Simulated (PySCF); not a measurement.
**NMR shielding calculation, with input and output: C7H14BNO**

The run: NMR shielding calculation of C7H14BNO, SMILES CB(C)N1CC(C(C)=O)C1. Method and program: GIAO PBE0/pcSseg-1 NMR shielding, non-relativistic, gas phase (PySCF 2.14.0).

The geometry comes from this level: GFN2-xTB. It belongs to a series of runs on one base structure; here: H on N replaced by BMe2. Figures and captions count atoms from 1; the log counts them from 0 in places.

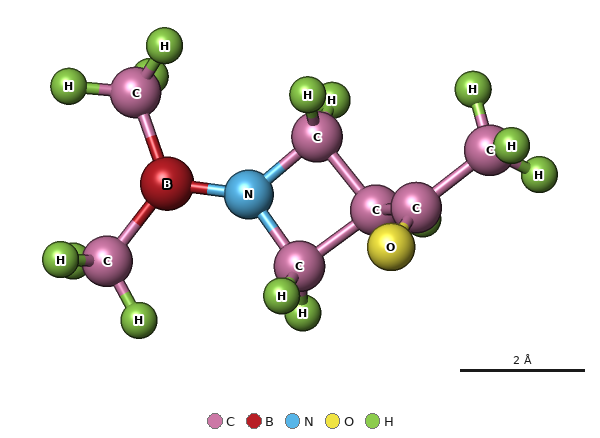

**Figure 1.** The structure (ball-and-stick view, seen at a tilt). Bond lengths as drawn: B–C 1.59 Å, B–N 1.38 Å, C–C 1.51 to 1.54 Å, C–H 1.09 Å, C–N 1.45 to 1.46 Å and C–O 1.20 Å.

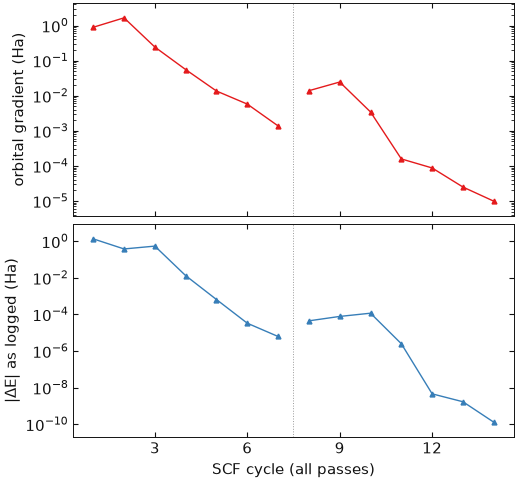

**Figure 2.** Convergence of the self-consistent field: orbital gradient and size of the energy change against the SCF cycle. The dotted line marks the change from a coarse to the final integration grid. The first 7 cycles use a coarse grid, the final grid takes over at cycle 8, and the field converges after 14 cycles in all.

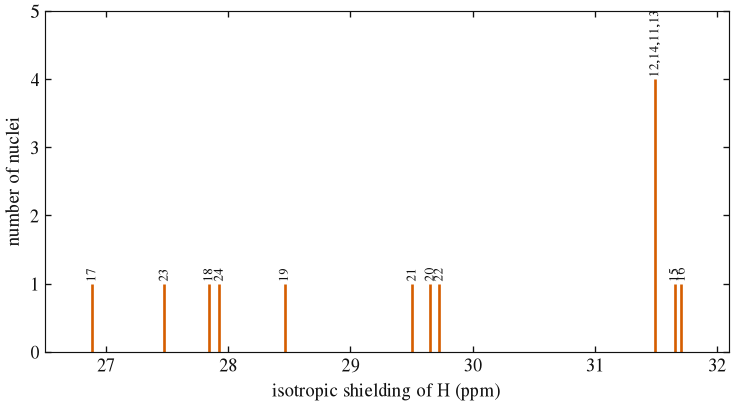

**Figure 3.** Isotropic shieldings of the hydrogen nuclei in this fixed geometry, labelled by atom number; shielding grows to the right, so chemical shift grows to the left. The least shielded is H17 (26.9 ppm), the most shielded H16 (31.7 ppm).

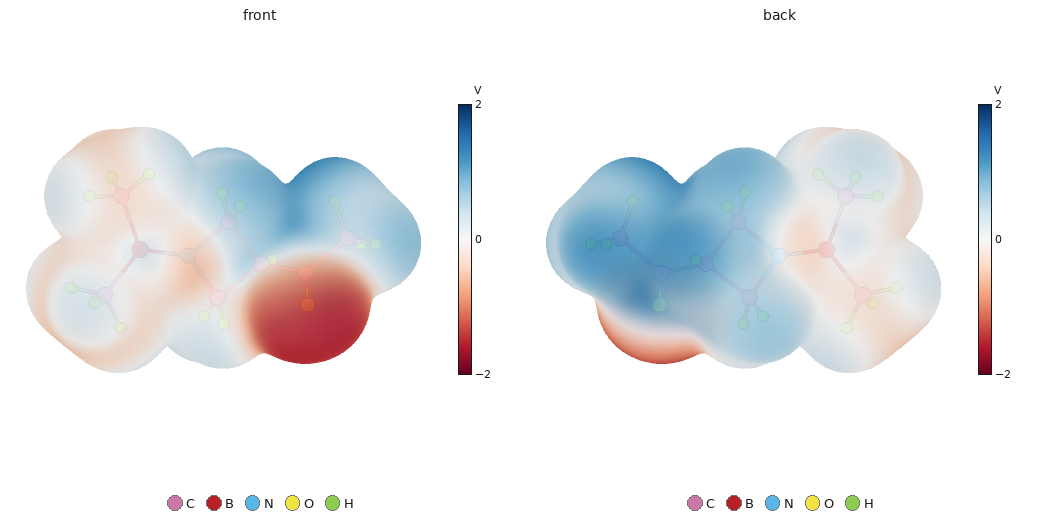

**Figure 4.** The electrostatic potential painted on the density surface at 0.002 e/bohr³, seen face on and from behind; the colour scale runs from red (negative) to blue (positive). A positive charge is drawn to the negative regions and a negative charge to the positive ones. Its dipole moment is 3.32 D.

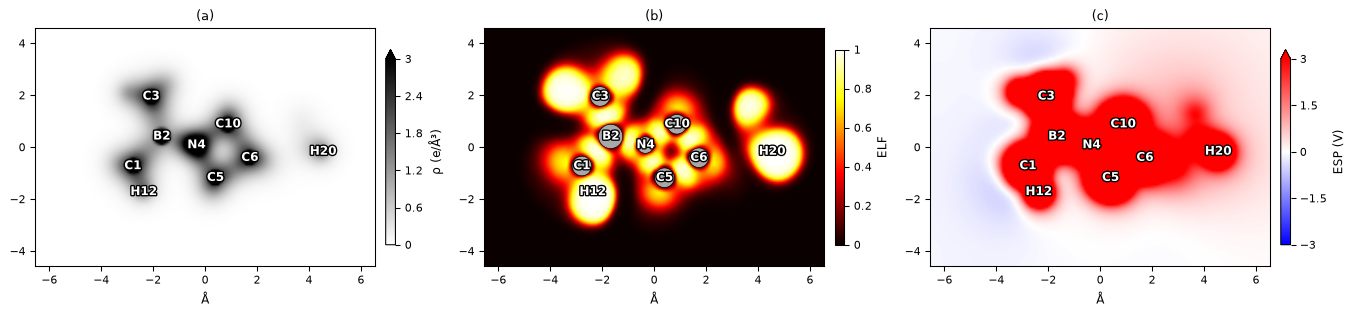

**Figure 5.** (a) electron density; (b) ELF; (c) molecular electrostatic potential on the plane of atoms B2, N4 and C5. Grey discs, where drawn, cover atomic cores. Atoms in the plane: C, B, N and H. B–N (1.38 Å): ρ at the midpoint is about 2 e/Å³; the ELF peaks at about 0.95 between the atoms, which marks a shared but strongly polarised pair. C–H (1.09 Å): ρ at the midpoint is about 1.9 e/Å³; the ELF climbs to about 1 towards the hydrogen, as it does in any bond to H; a covalent bond by its length.

The input that produced these results follows, with the program's output.

**Input**
```
{"job": {"kind": "nmr", "xc": "PBE0", "basis": "pcSseg-1"}, "charge": 0, "multiplicity": 1}
C      2.925764    -1.214683     0.358282
B      1.996345     0.011603    -0.036246
C      2.614008     1.368034    -0.595198
N      0.628460    -0.075060     0.123234
C     -0.275043    -1.106366     0.619200
C     -1.464756    -0.152990     0.441640
C     -2.539945    -0.593808    -0.526221
C     -3.667744     0.395781    -0.673567
O     -2.489962    -1.631789    -1.133079
C     -0.454544     0.857316    -0.145753
H      3.760166    -0.898434     0.981420
H      2.397716    -2.004290     0.886967
H      3.363612    -1.660355    -0.533558
H      3.591093     1.223833    -1.048570
H      1.973969     1.846196    -1.334112
H      2.745316     2.084876     0.214859
H     -0.331972    -1.985375    -0.028839
H     -0.070955    -1.420795     1.644932
H     -1.920707     0.185691     1.371938
H     -4.215952     0.457166     0.264446
H     -3.270991     1.383480    -0.896264
H     -4.344198     0.080172    -1.462948
H     -0.371624     1.804344     0.394179
H     -0.589793     1.065217    -1.212255
```

The first line tells a small driver script what to run in PySCF; the rest is the geometry in Å.

Launch command:
```bash
OMP_NUM_THREADS=1 python <driver script> task.json out
```

**Log**
```
coarse grid: 19520 points
cycle   1  E = -429.2237355072  dE =  1.343e+00  |g| = 8.914e-01  |ddm| = 4.248e+00
cycle   2  E = -428.8470289052  dE =  3.767e-01  |g| = 1.655e+00  |ddm| = 2.623e+00
cycle   3  E = -429.3854156246  dE = -5.384e-01  |g| = 2.437e-01  |ddm| = 2.024e+00
cycle   4  E = -429.3985516266  dE = -1.314e-02  |g| = 5.558e-02  |ddm| = 2.383e-01
cycle   5  E = -429.3992001280  dE = -6.485e-04  |g| = 1.361e-02  |ddm| = 5.253e-02
cycle   6  E = -429.3992330429  dE = -3.291e-05  |g| = 5.771e-03  |ddm| = 1.184e-02
cycle   7  E = -429.3992392258  dE = -6.183e-06  |g| = 1.378e-03  |ddm| = 4.657e-03
final grid: 187072 points
cycle   8  E = -429.4655259097  dE = -4.441e-05  |g| = 1.390e-02  |ddm| = 3.903e-02
cycle   9  E = -429.4654486380  dE =  7.727e-05  |g| = 2.455e-02  |ddm| = 2.909e-02
cycle  10  E = -429.4655646846  dE = -1.160e-04  |g| = 3.442e-03  |ddm| = 2.079e-02
cycle  11  E = -429.4655671654  dE = -2.481e-06  |g| = 1.580e-04  |ddm| = 2.817e-03
cycle  12  E = -429.4655671699  dE = -4.534e-09  |g| = 8.734e-05  |ddm| = 2.989e-04
cycle  13  E = -429.4655671716  dE = -1.677e-09  |g| = 2.499e-05  |ddm| = 1.001e-04
cycle  14  E = -429.4655671717  dE = -1.281e-10  |g| = 9.884e-06  |ddm| = 2.562e-05
converged SCF energy = -429.4655671717

GIAO shielding tensors (ppm)
atom      isotropic    diamagn.    paramagn.     s11        s22        s33       span
  0 C      184.132     253.325     -69.194    171.106    188.291    192.999     21.893
  1 B       58.147     193.187    -135.040     28.604     33.280    112.557     83.953
  2 C      185.163     253.711     -68.548    175.339    186.504    193.647     18.309
  3 N      153.872     324.685    -170.813     79.088    182.987    199.542    120.454
  4 C      138.554     248.181    -109.627    119.763    124.393    171.506     51.744
  5 C      146.217     261.710    -115.493    131.133    137.358    170.160     39.027
  6 C      -23.201     248.507    -271.708   -110.917    -61.416    102.731    213.648
  7 C      157.320     252.266     -94.946    135.258    144.258    192.444     57.186
  8 O     -327.543     400.982    -728.525   -915.303   -419.920    352.593   1267.895
  9 C      133.069     249.150    -116.080    112.052    121.033    166.124     54.072
 10 H       31.506      29.904       1.602     27.553     29.333     37.630     10.077
 11 H       31.435      33.097      -1.661     26.536     31.435     36.335      9.798
 12 H       31.552      30.531       1.020     28.069     28.620     37.966      9.897
 13 H       31.471      30.120       1.351     27.099     29.842     37.474     10.375
 14 H       31.654      33.407      -1.752     26.815     31.532     36.616      9.800
 15 H       31.708      31.377       0.331     27.710     29.375     38.039     10.328
 16 H       26.884      32.573      -5.689     23.016     26.320     31.316      8.300
 17 H       27.841      32.545      -4.704     24.013     27.012     32.499      8.486
 18 H       28.460      35.335      -6.875     24.631     28.661     32.089      7.458
 19 H       29.653      27.766       1.887     26.034     29.087     33.838      7.804
 20 H       29.505      30.282      -0.777     25.913     30.644     31.957      6.044
 21 H       29.726      26.680       3.045     26.157     27.606     35.413      9.256
 22 H       27.476      33.528      -6.052     23.465     27.586     31.378      7.913
 23 H       27.927      33.650      -5.723     23.912     28.452     31.416      7.505
```

**Summary**

| quantity | value |
| --- | --- |
| outcome | converged |
| total energy | −429.465567 hartree |
| HOMO | −7.06 eV |
| LUMO | −0.58 eV |
| dipole moment | 3.32 D |
| isotropic shielding, C | −23.2 to 185.2 ppm |
| isotropic shielding, B | 58.1 ppm |
| isotropic shielding, N | 153.9 ppm |
| isotropic shielding, O | −327.5 ppm |
| isotropic shielding, H | 26.9 to 31.7 ppm |
| hardware | 1 CPU thread, shared host |
| wall time | 66 s |
| peak memory | 1.1 GiB |

Hardware: one thread of Arm Neoverse V2. The machine was shared with other jobs.
